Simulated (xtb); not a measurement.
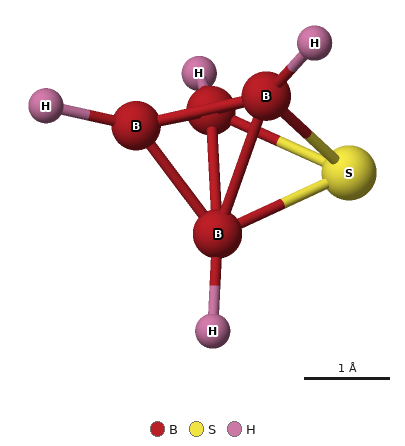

*The structure as given in the input (ball-and-stick view, seen at a tilt).*

**B4H4S: energy and gradient calculation**

The run: energy and gradient calculation of B4H4S (closo-1-SB4 (no H on S)). Method and program: GFN2-xTB (xtb 6.7.1).

The geometry comes from this level: GFN2-xTB.

Input (coord):
```
$coord
      0.444369098206      1.472663568921      1.340118178540  b
      1.475724925243     -1.344294473275     -0.420690829864  b
      1.944225826060      1.840404272773     -1.807674216295  s
     -1.189601492713     -1.125974414097      1.105206323987  b
     -1.273202976467      0.483599812553     -1.518319352092  b
      0.849035050533      3.002151202409      2.875369476708  h
      3.006100730010     -2.884175600449     -0.807366589485  h
     -2.517474245965     -2.381999780091      2.335058983155  h
     -2.739158017645      0.937625411256     -3.101720871916  h
$end
```

File .CHRG:
```
0
```

File .UHF:
```
0
```

Command:
```bash
xtb coord --grad --gfn 2 --json | tee run.log
```

What the program printed:
```
* xtb version 6.7.1
   ID    Z sym.   atoms
    1    5 b      1, 2, 4, 5
    2   16 s      3
    3    1 h      6-9

           -------------------------------------------------
          |                Calculation Setup                |
           -------------------------------------------------

          program call               : xtb coord --grad --gfn 2 --json
          coordinate file            : coord
          omp threads                :                     1

           -------------------------------------------------
          |                 G F N 2 - x T B                 |
           -------------------------------------------------

      * Hamiltonian:
        H0-scaling (s, p, d)           1.850000    2.230000    2.230000
        zeta-weighting                 0.500000
      * Dispersion:
        s8                             2.700000
        a1                             0.520000
        a2                             5.000000
        s9                             5.000000
      * Repulsion:
        kExp                           1.500000    1.000000
        rExp                           1.000000
      * Coulomb:
        alpha                          2.000000
        third order                    shell-resolved
        anisotropic                    true
        a3                             3.000000
        a5                             4.000000
        cn-shift                       1.200000
        cn-exp                         4.000000
        max-rad                        5.000000

          ...................................................
          :                      SETUP                      :
          :.................................................:
          :  # basis functions                  30          :
          :  # atomic orbitals                  29          :
          :  # shells                           15          :
          :  # electrons                        22          :
          :  max. iterations                   250          :
          :  Hamiltonian                  GFN2-xTB          :
          :  restarted?                      false          :
          :  GBSA solvation                  false          :
          :  PC potential                    false          :
          :  electronic temp.          300.0000000     K    :
          :  accuracy                    1.0000000          :
          :  -> integral cutoff          0.2500000E+02      :
          :  -> integral neglect         0.1000000E-07      :
          :  -> SCF convergence          0.1000000E-05 Eh   :
          :  -> wf. convergence          0.1000000E-03 e    :
          :  Broyden damping             0.4000000          :
          :  net charge                          0          :
          :  unpaired electrons                  0          :
          ...................................................

 iter      E             dE          RMSdq      gap      omega  full diag
   1     -9.9607064 -0.996071E+01  0.140E+01    3.72       0.0  T
   2    -10.2195467 -0.258840E+00  0.898E+00    4.10       1.0  T
   3    -10.1146646  0.104882E+00  0.574E+00    4.29       1.0  T
   4    -10.2103906 -0.957260E-01  0.345E+00    3.92       1.0  T
   5    -10.3066909 -0.963003E-01  0.756E-01    4.03       1.0  T
   6    -10.3084696 -0.177870E-02  0.411E-01    4.01       1.0  T
   7    -10.3086744 -0.204863E-03  0.310E-01    4.05       1.0  T
   8    -10.3091725 -0.498048E-03  0.829E-02    4.04       1.0  T
   9    -10.3092071 -0.346381E-04  0.140E-02    4.03       2.4  T
  10    -10.3092082 -0.110733E-05  0.580E-03    4.03       5.7  T
  11    -10.3092083 -0.103261E-06  0.339E-03    4.03       9.8  T
  12    -10.3092084 -0.606271E-07  0.700E-04    4.03      47.6  T
  13    -10.3092084 -0.285955E-08  0.157E-04    4.03     212.8  T

   *** convergence criteria satisfied after 13 iterations ***

         #    Occupation            Energy/Eh            Energy/eV
      -------------------------------------------------------------
         1        2.0000           -0.7021209             -19.1057
       ...           ...                  ...                  ...
         5        2.0000           -0.4541697             -12.3586
         6        2.0000           -0.4481601             -12.1951
         7        2.0000           -0.4109509             -11.1825
         8        2.0000           -0.4108773             -11.1805
         9        2.0000           -0.3914166             -10.6510
        10        2.0000           -0.3620480              -9.8518
        11        2.0000           -0.3619537              -9.8493 (HOMO)
        12                         -0.2137179              -5.8156 (LUMO)
        13                         -0.2136289              -5.8131
        14                         -0.0871655              -2.3719
        15                         -0.0870954              -2.3700
        16                         -0.0829451              -2.2571
       ...                                ...                  ...
        29                          0.8621353              23.4599
      -------------------------------------------------------------
                  HL-Gap            0.1482359 Eh            4.0337 eV
             Fermi-level           -0.2878358 Eh           -7.8324 eV

 SCC (total)                   0 d,  0 h,  0 min,  0.004 sec
 SCC setup                      ...        0 min,  0.000 sec (  1.491%)
 Dispersion                     ...        0 min,  0.000 sec (  0.781%)
 classical contributions        ...        0 min,  0.000 sec (  0.291%)
 integral evaluation            ...        0 min,  0.001 sec ( 15.403%)
 iterations                     ...        0 min,  0.002 sec ( 51.069%)
 molecular gradient             ...        0 min,  0.001 sec ( 29.577%)
 printout                       ...        0 min,  0.000 sec (  1.252%)

         :::::::::::::::::::::::::::::::::::::::::::::::::::::
         ::                     SUMMARY                     ::
         :::::::::::::::::::::::::::::::::::::::::::::::::::::
         :: total energy             -10.205947093238 Eh    ::
         :: gradient norm              0.000672899408 Eh/a0 ::
         :: HOMO-LUMO gap              4.033703733257 eV    ::
         ::.................................................::
         :: SCC energy               -10.309206056107 Eh    ::
         :: -> isotropic ES            0.069723583308 Eh    ::
         :: -> anisotropic ES         -0.000438499360 Eh    ::
         :: -> anisotropic XC          0.001648434190 Eh    ::
         :: -> dispersion             -0.005922183155 Eh    ::
         :: repulsion energy           0.103258962869 Eh    ::
         :: add. restraining           0.000000000000 Eh    ::
         :: total charge              -0.000000000000 e     ::
         :::::::::::::::::::::::::::::::::::::::::::::::::::::

           -------------------------------------------------
          |                Property Printout                |
           -------------------------------------------------

    * Orbital Energies and Occupations

         #    Occupation            Energy/Eh            Energy/eV
      -------------------------------------------------------------
         1        2.0000           -0.7021209             -19.1057
         2        2.0000           -0.5172724             -14.0757
         3        2.0000           -0.4868173             -13.2470
         4        2.0000           -0.4867726             -13.2458
         5        2.0000           -0.4541697             -12.3586
         6        2.0000           -0.4481601             -12.1951
         7        2.0000           -0.4109509             -11.1825
         8        2.0000           -0.4108773             -11.1805
         9        2.0000           -0.3914166             -10.6510
        10        2.0000           -0.3620480              -9.8518
        11        2.0000           -0.3619537              -9.8493 (HOMO)
        12                         -0.2137179              -5.8156 (LUMO)
        13                         -0.2136289              -5.8131
        14                         -0.0871655              -2.3719
        15                         -0.0870954              -2.3700
        16                         -0.0829451              -2.2571
        17                         -0.0373986              -1.0177
        18                          0.0365679               0.9951
        19                          0.0366825               0.9982
        20                          0.1801678               4.9026
        21                          0.1803969               4.9089
        22                          0.2370301               6.4499
       ...                                ...                  ...
        29                          0.8621353              23.4599
      -------------------------------------------------------------
                  HL-Gap            0.1482359 Eh            4.0337 eV
             Fermi-level           -0.2878358 Eh           -7.8324 eV

     #   Z          covCN         q      C6AA      α(0)
     1   5 b        4.497     0.164    19.928     7.193
     2   5 b        4.497     0.164    19.927     7.193
     3  16 s        2.732    -0.130   146.514    20.372
     4   5 b        3.887     0.047    21.890     7.539
     5   5 b        4.497     0.164    19.927     7.193
     6   1 h        0.940    -0.103     5.656     3.718
     7   1 h        0.940    -0.103     5.659     3.719
     8   1 h        0.940    -0.101     5.576     3.692
     9   1 h        0.940    -0.103     5.660     3.720

 Mol. C6AA /au·bohr⁶  :       1573.165173
 Mol. C8AA /au·bohr⁸  :      53713.789723
 Mol. α(0) /au        :         64.338626

Wiberg/Mayer (AO) data.
largest (>0.10) Wiberg bond orders for each atom

 ---------------------------------------------------------------------------
     #   Z sym  total        # sym  WBO       # sym  WBO       # sym  WBO
 ---------------------------------------------------------------------------
     1   5 b    3.530 --     6 h    0.962     4 b    0.879     3 s    0.811
                             2 b    0.425     5 b    0.425
     2   5 b    3.530 --     7 h    0.962     4 b    0.879     3 s    0.812
                             1 b    0.425     5 b    0.425
     3  16 s    2.515 --     5 b    0.812     2 b    0.812     1 b    0.811
     4   5 b    3.685 --     8 h    0.978     1 b    0.879     2 b    0.879
                             5 b    0.878
     5   5 b    3.530 --     9 h    0.962     4 b    0.878     3 s    0.812
                             1 b    0.425     2 b    0.425
     6   1 h    0.989 --     1 b    0.962
     7   1 h    0.989 --     2 b    0.962
     8   1 h    0.990 --     4 b    0.978
     9   1 h    0.989 --     5 b    0.962
 ---------------------------------------------------------------------------

Topologies differ in total number of bonds
Writing topology from bond orders to xtbtopo.mol

molecular dipole:
                 x           y           z       tot (Debye)
 q only:       -0.064      -0.060       0.060
   full:        0.136       0.128      -0.125       0.572
molecular quadrupole (traceless):
                xx          xy          yy          xz          yz          zz
 q only:       -0.055      -0.646       0.018       0.637       0.603       0.037
  q+dip:       -0.145      -1.673       0.042       1.640       1.556       0.103
   full:       -0.173      -2.007       0.051       1.969       1.866       0.122

           -------------------------------------------------
          | TOTAL ENERGY              -10.205947093238 Eh   |
          | GRADIENT NORM               0.000672899408 Eh/α |
          | HOMO-LUMO GAP               4.033703733257 eV   |
           -------------------------------------------------

------------------------------------------------------------------------
------------------------------------------------------------------------
 total:
 *  cpu-time:     0 d,  0 h,  0 min,  0.010 sec
 * ratio c/w:     0.998 speedup
 SCF:
 *  cpu-time:     0 d,  0 h,  0 min,  0.004 sec
 * ratio c/w:     1.000 speedup
```

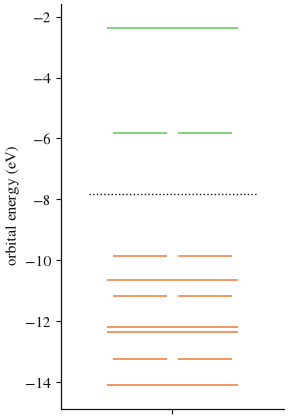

*Orbital energies near the frontier; the dotted line parts filled from empty levels, and levels within 0.02 eV of each other stand side by side.*

Highest filled −9.85 eV, lowest empty −5.82 eV, 4.03 eV apart.

Summary:

| quantity | value |
| --- | --- |
| outcome | converged |
| electrons treated | 22 |
| total energy | −10.205947 hartree |
| dispersion energy | −0.005922 hartree |
| basis functions | 30 |
| largest force | 0.024 eV/Å |
| HOMO | −9.85 eV |
| LUMO | −5.82 eV |
| dipole moment | 0.57 D |
| hardware | 1 thread of Intel Xeon (Granite Rapids), 128 GiB of memory available, shared host |
| peak memory | 0.068 GiB |
